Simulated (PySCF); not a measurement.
CH$_{7}$BClPSi

Input file:

```
{"job": {"kind": "nmr", "xc": "PBE0", "basis": "pcSseg-1", "pop": false}, "charge": 0, "multiplicity": 1}
B     -2.104100     0.821500    -0.097000
C     -1.690900    -0.456700     0.727200
Si     0.142600    -0.121900     1.111400
P      0.986600     0.850600    -0.793200
Cl     1.132100    -1.812100     1.466500
H     -2.644900     1.718000     0.485400
H     -1.804700     0.922200    -1.225100
H     -1.890300    -1.300500     0.110700
H     -2.412600    -0.540600     1.477500
H      0.289800     0.871700     2.240200
H      1.160300    -0.291500    -1.616400
H      2.312600     1.053700    -0.344000
```

Command:

```sh
OMP_NUM_THREADS=1 python probes_run.py task.json out
```

Geometry: GFN2-xTB, MD frame at 250 fs, 600 K.

The calculation used PBE0/pcSseg-1, SCF density, gas phase, non-relativistic (PySCF 2.14.0).

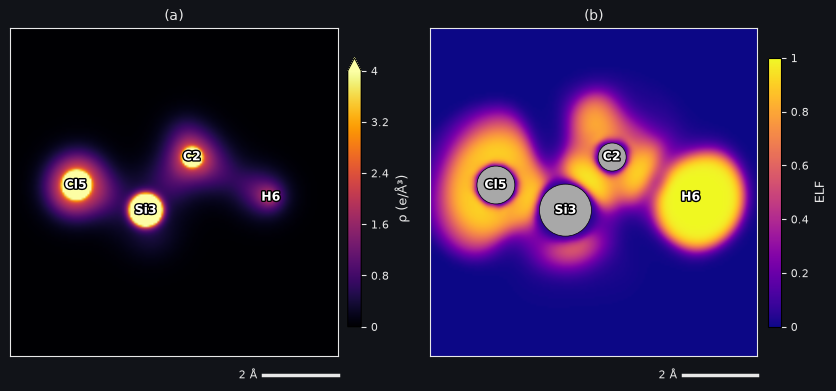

Figure 1. (a) electron density; (b) electron localisation function on the plane of atoms C2, Si3 and Cl5. Grey discs cover the atomic cores in the ELF map.

Q: What does the map show?

A:
- The plane passes through C, Si, Cl and H nuclei.
- C–Si (1.90 Å): ρ at the midpoint is about 0.88 e/Å³; the ELF peaks at about 0.95 between the atoms, as expected for localised, covalent bonding.
- Si–Cl (1.99 Å): the density is about 1 e/Å³ at the midpoint; the ELF peaks at about 0.90 between the atoms (a shared but strongly polarised pair).
- The ELF also peaks beside Cl5, away from the bonds: lone-pair regions.

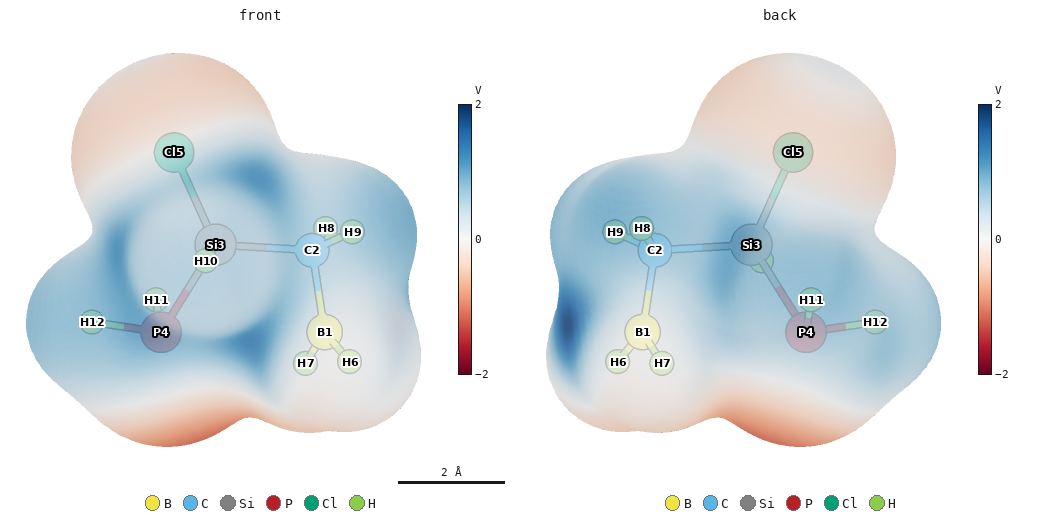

Figure 2. The molecular electrostatic potential painted on the density surface at 0.002 e/bohr³, seen from the front and from behind; red is negative and blue positive.

Q: Where is the surface potential most negative and most positive?

A: The most negative region (about −1.0 V) lies over P4, the most positive (about +1.7 V) over B1.

Q: How polar is the molecule by this calculation?

A: Its dipole moment is 0.60 D.

Time and hardware: the PBE0/pcSseg-1 NMR shielding run behind this (12 atoms in its input) took 16 s of wall time on one thread of Arm Neoverse V1, with a peak memory of 0.7 GiB. The host was shared with other jobs, which can slow a run.
